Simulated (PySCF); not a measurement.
**C3H8BNO: a failed or faulty run and its cure**

System: C3H8BNO.
Method of the first run: GIAO PBE0/pcSseg-1 NMR shielding, non-relativistic, gas phase (PySCF 2.14.0).

Some settings of this run were made unusual or wrong on purpose. The geometry comes from this level: GFN2-xTB. Text and figures count atoms from 1; the logs count them from 0 in places.

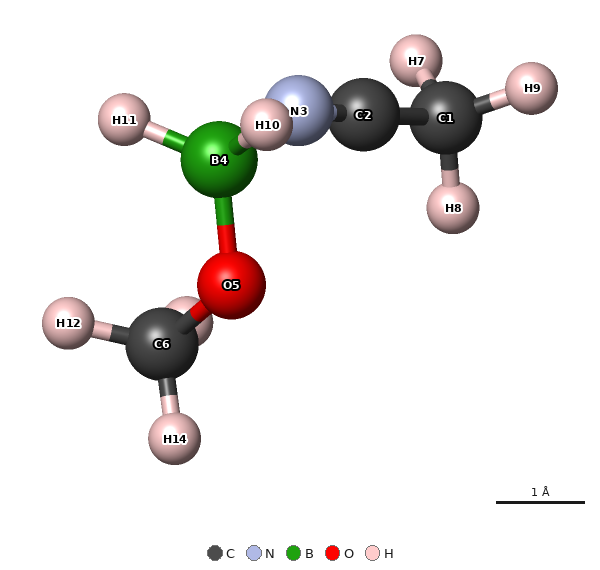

Figure 1. The structure as given in the input (ball-and-stick view, seen at a tilt; atoms are numbered from 1 in the order of the input).

### Input file, the first run
```
{"job": {"kind": "nmr", "xc": "PBE0", "basis": "pcSseg-1", "pop": false, "grid": 0, "scf": {"max_cycle": 68}}, "charge": 0, "multiplicity": 1}
C      2.528413     0.030478     0.766923
C      1.458074     0.377034    -0.115733
N      0.612824     0.668545    -0.835799
B     -0.836753     1.109887    -1.262003
O     -1.570155     1.111531    -0.026195
C     -2.081472    -0.093821     0.444373
H      3.071336    -0.830873     0.377561
H      2.119742    -0.212630     1.748005
H      3.211377     0.874478     0.863821
H     -0.680569     2.215492    -1.659376
H     -1.155597     0.297487    -2.077610
H     -2.681395    -0.607428    -0.318011
H     -1.281717    -0.782008     0.762753
H     -2.714787     0.121380     1.309124
```

The first line tells a small driver script what to run in PySCF; the rest is the geometry in Å.

Command:
```bash
OMP_NUM_THREADS=1 python <driver script> task.json out
```

Hardware: 1 CPU thread, shared host.

### Output (the first run)
```
final grid: 11456 points
cycle   1  E = -273.4246004549  dE =  7.301e-01  |g| = 7.319e-01  |ddm| = 3.125e+00
cycle   2  E = -272.8732192669  dE =  5.514e-01  |g| = 1.730e+00  |ddm| = 2.481e+00
cycle   3  E = -273.5457596501  dE = -6.725e-01  |g| = 1.143e-01  |ddm| = 1.965e+00
cycle   4  E = -273.5485918517  dE = -2.832e-03  |g| = 5.641e-02  |ddm| = 1.535e-01
cycle   5  E = -273.5493268108  dE = -7.350e-04  |g| = 1.959e-02  |ddm| = 4.844e-02
cycle   6  E = -273.5493802861  dE = -5.348e-05  |g| = 1.059e-02  |ddm| = 1.516e-02
cycle   7  E = -273.5494030933  dE = -2.281e-05  |g| = 1.674e-03  |ddm| = 7.194e-03
cycle   8  E = -273.5494038187  dE = -7.255e-07  |g| = 3.751e-04  |ddm| = 1.767e-03
cycle   9  E = -273.5494038564  dE = -3.765e-08  |g| = 9.193e-05  |ddm| = 4.390e-04
cycle  10  E = -273.5494038586  dE = -2.211e-09  |g| = 3.210e-05  |ddm| = 1.113e-04
cycle  11  E = -273.5494038588  dE = -2.327e-10  |g| = 1.268e-05  |ddm| = 3.644e-05
converged SCF energy = -273.5494038588

GIAO shielding tensors (ppm)
atom      isotropic    diamagn.    paramagn.     s11        s22        s33       span
  0 C      185.301     249.585     -64.284    177.226    178.184    200.495     23.269
  1 C       61.014     271.497    -210.483    -29.989    -26.088    239.121    269.110
  2 N       21.328     336.613    -315.285   -147.291   -122.174    333.450    480.741
  3 B      110.674     190.544     -79.869     98.321    105.748    127.954     29.633
  4 O      296.345     395.207     -98.862    188.459    324.714    375.861    187.402
  5 C      128.761     245.278    -116.517     94.972    110.619    180.692     85.720
  6 H       29.296      27.136       2.160     24.537     26.974     36.377     11.841
  7 H       29.053      29.502      -0.449     24.004     27.611     35.544     11.539
  8 H       29.246      25.701       3.545     24.430     26.921     36.386     11.956
  9 H       28.656      30.056      -1.400     25.134     28.897     31.939      6.805
 10 H       29.112      31.362      -2.250     25.836     29.509     31.990      6.154
 11 H       28.224      29.599      -1.375     24.924     25.969     33.779      8.855
 12 H       28.205      33.445      -5.239     24.069     27.364     33.184      9.115
 13 H       27.813      29.112      -1.299     23.876     25.824     33.740      9.865
```

Diagnose this run and give a change of the input that cures it.

Some settings of this run were drawn to be unusual or wrong; see grid = 0. It converged; results that depend on the unusual settings are not reference values.

A run of the same system that converges differs from this input as follows (lines with − go, lines with + come):
```diff
-"pop": false
-"grid": 0
-"scf": {"max_cycle": 68}
```

### Output (the second run)
```
coarse grid: 11456 points
cycle   1  E = -273.4246004549  dE =  7.301e-01  |g| = 7.319e-01  |ddm| = 3.125e+00
cycle   2  E = -272.8732192669  dE =  5.514e-01  |g| = 1.730e+00  |ddm| = 2.481e+00
cycle   3  E = -273.5457596501  dE = -6.725e-01  |g| = 1.143e-01  |ddm| = 1.965e+00
cycle   4  E = -273.5485918517  dE = -2.832e-03  |g| = 5.641e-02  |ddm| = 1.535e-01
cycle   5  E = -273.5493268108  dE = -7.350e-04  |g| = 1.959e-02  |ddm| = 4.844e-02
cycle   6  E = -273.5493802861  dE = -5.348e-05  |g| = 1.059e-02  |ddm| = 1.516e-02
cycle   7  E = -273.5494030933  dE = -2.281e-05  |g| = 1.674e-03  |ddm| = 7.194e-03
cycle   8  E = -273.5494038187  dE = -7.255e-07  |g| = 3.751e-04  |ddm| = 1.767e-03
final grid: 110008 points
cycle   9  E = -273.5916488789  dE = -3.357e-05  |g| = 9.238e-03  |ddm| = 2.654e-02
cycle  10  E = -273.5916394953  dE =  9.384e-06  |g| = 1.199e-02  |ddm| = 1.259e-02
cycle  11  E = -273.5916662133  dE = -2.672e-05  |g| = 1.719e-03  |ddm| = 7.868e-03
cycle  12  E = -273.5916668195  dE = -6.063e-07  |g| = 2.166e-04  |ddm| = 1.634e-03
cycle  13  E = -273.5916668231  dE = -3.541e-09  |g| = 1.864e-04  |ddm| = 2.401e-04
cycle  14  E = -273.5916668299  dE = -6.860e-09  |g| = 5.460e-05  |ddm| = 1.309e-04
cycle  15  E = -273.5916668306  dE = -6.442e-10  |g| = 6.171e-06  |ddm| = 3.674e-05
converged SCF energy = -273.5916668306

GIAO shielding tensors (ppm)
atom      isotropic    diamagn.    paramagn.     s11        s22        s33       span
  0 C      185.097     249.282     -64.185    177.047    178.069    200.177     23.130
  1 C       61.141     271.333    -210.192    -29.871    -26.012    239.305    269.175
  2 N       21.333     336.882    -315.548   -147.136   -122.084    333.219    480.355
  3 B      110.895     190.521     -79.626     98.474    105.942    128.268     29.794
  4 O      296.596     395.253     -98.656    188.622    325.191    375.975    187.354
  5 C      128.496     245.177    -116.681     94.590    110.432    180.465     85.874
  6 H       29.329      27.143       2.186     24.568     27.006     36.414     11.846
  7 H       29.087      29.492      -0.406     24.037     27.642     35.580     11.543
  8 H       29.276      25.729       3.547     24.459     26.951     36.418     11.959
  9 H       28.693      30.118      -1.425     25.165     28.931     31.982      6.817
 10 H       29.141      31.395      -2.254     25.861     29.534     32.028      6.167
 11 H       28.247      29.638      -1.390     24.956     25.990     33.797      8.841
 12 H       28.228      33.466      -5.238     24.093     27.383     33.207      9.114
 13 H       27.839      29.158      -1.319     23.909     25.842     33.767      9.858
```

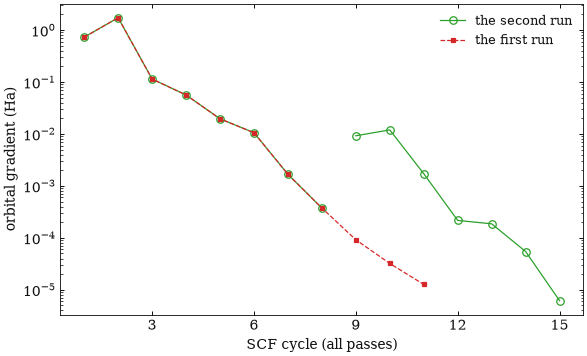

Figure 2. Convergence of the two runs: orbital gradient against the SCF cycle. A break in a curve parts two SCF passes (coarse and final grid). The second run takes 15 cycles in all, and the first run takes 11.

### The two runs side by side

| quantity | the first run | the second run |
| --- | --- | --- |
| outcome | converged | converged |
| total energy (hartree) | −273.549404 | −273.591667 |
| HOMO (eV) | −6.71 | −6.72 |
| LUMO (eV) | −0.68 | −0.68 |
| dipole moment (D) | 7.46 | 7.45 |
| shielding of C1 (ppm) | 185.3 | 185.1 |
| shielding of C2 (ppm) | 61.0 | 61.1 |
| shielding of B4 (ppm) | 110.7 | 110.9 |
| shielding of O5 (ppm) | 296.3 | 296.6 |
| shielding of C6 (ppm) | 128.8 | 128.5 |
| shielding of H8 (ppm) | 29.1 | 29.1 |
| shielding of H10 (ppm) | 28.7 | 28.7 |
| SCF iterations | 11 | 15 |
| basis functions | 142 | 142 |
| wall time (shared host) | 5.3 s | 13 s |

The energy of the second run is 26.5 kcal/mol lower, which measures how much it depends on this numerical setting. Of all shieldings, the largest change is that of C6, by −0.3 ppm. This is the error of the numerical integration: a lower energy isn't a better one, and neither grid is shown to be converged. The SCF takes 15 iterations against 11.

Hardware used for the timed runs behind this: one thread of Arm Neoverse V1. The machines were shared with other jobs.
